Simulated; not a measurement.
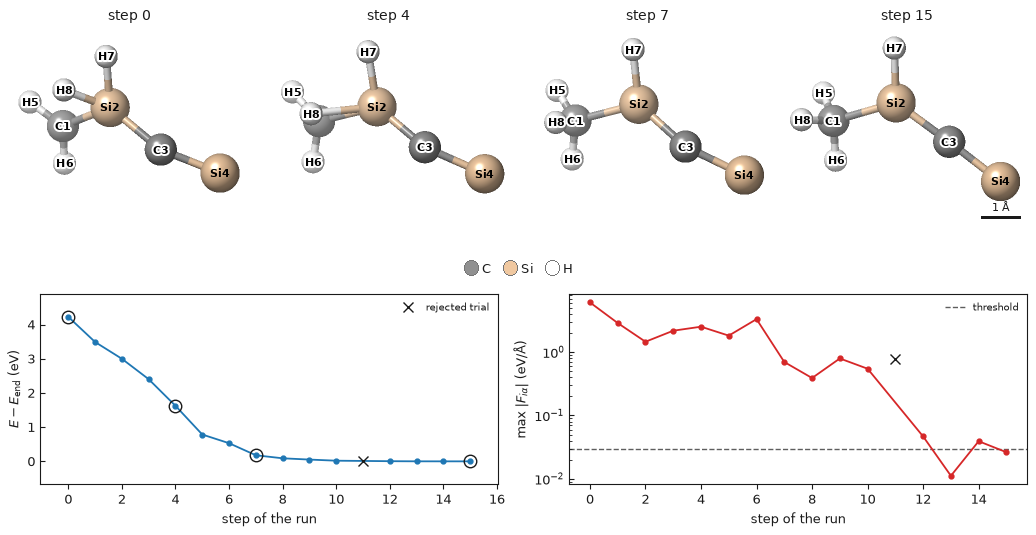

Frames of a relaxation of C₂H₄Si₂, marked on the history of the run. A ball-and-stick model, seen from a free direction.



Computed with RKS PBE-D4/def2-SVP.

Input file:
```yaml
crystal:
  periodic: [false, false, false]
  atoms:
    - {symbol: C, position_ang: [-0.594954, 1.576281, -0.827786]}
    - {symbol: Si, position_ang: [0.623737, 0.495277, -0.282203]}
    - {symbol: C, position_ang: [0.236217, -0.996862, 0.598738]}
    - {symbol: Si, position_ang: [0.031277, -2.621672, 0.819255]}
    - {symbol: H, position_ang: [-0.369036, 2.533715, -1.284631]}
    - {symbol: H, position_ang: [-1.647780, 1.339594, -0.723765]}
    - {symbol: H, position_ang: [2.044457, 0.871950, -0.446811]}
    - {symbol: H, position_ang: [1.119419, 1.772793, 0.090155]}
basis:
  gaussian: {orbitals: def2-SVP}
hamiltonian: {xc: pbe, dispersion: d4}
relax: {f_tol: 0.03, max_steps: 250}
```

Run as
```bash
dft run in.yaml --threads 2 --pin off --events-out ev --progress --plain --max-ram 4352MiB
```

### Describe the path.

H8 moves most after the best rigid fit: 1.40 Å. Largest moves by element: H 1.40 Å, C 0.46 Å, Si 0.28 Å. Among the contacts that change: Si2–H8 1.420 → 2.489 Å, C1–H8 1.955 → 1.112 Å, C1–Si2 1.718 → 1.876 Å, Si2–C3 1.776 → 1.715 Å. New bonds form: C1–H8 (1.95 → 1.11 Å). Bonds break: Si2–H8 (1.42 → 2.49 Å). Bond angles that change, for instance: Si2–C3–Si4 156.9° → 177.7°, Si2–C1–H5 122.8° → 110.6°, Si2–C1–H6 121.4° → 110.7°. The energy falls by 4.224 eV in 14 accepted moves (15 points after the start). Largest force component: 6.1 eV/Å at the start, 0.026 eV/Å at the end. The line search rejected the trial step at point 11 of the run, counted from 0. From step 0 to 4: H8 moves most (0.71 Å), energy −2.601 eV. From step 4 to 7: H8 moves most (0.50 Å), energy −1.446 eV. From step 7 to 15: H8 moves most (0.38 Å), energy −0.178 eV.

| step | E − E(0), eV | largest force component, eV/Å | note |
| --- | --- | --- | --- |
| 0 | 0.0000 | 6.0946 |  |
| 1 | -0.7349 | 2.8815 |  |
| 2 | -1.2256 | 1.4593 |  |
| 3 | -1.8221 | 2.1796 |  |
| 4 | -2.6005 | 2.5206 |  |
| 5 | -3.4397 | 1.8217 |  |
| 6 | -3.6935 | 3.3172 |  |
| 7 | -4.0461 | 0.6984 |  |
| 8 | -4.1349 | 0.3903 |  |
| 9 | -4.1722 | 0.7946 |  |
| 10 | -4.2052 | 0.5473 |  |
| 11 | -4.2049 | 0.7660 | rejected |
| 12 | -4.2196 | 0.0467 |  |
| 13 | -4.2234 | 0.0112 |  |
| 14 | -4.2240 | 0.0392 |  |
| 15 | -4.2243 | 0.0263 |  |

Time and hardware: the run behind this (8 atoms in its input) took 57 s on 2 threads of AMD EPYC 7571. The host was shared with other jobs. The program was a development build.
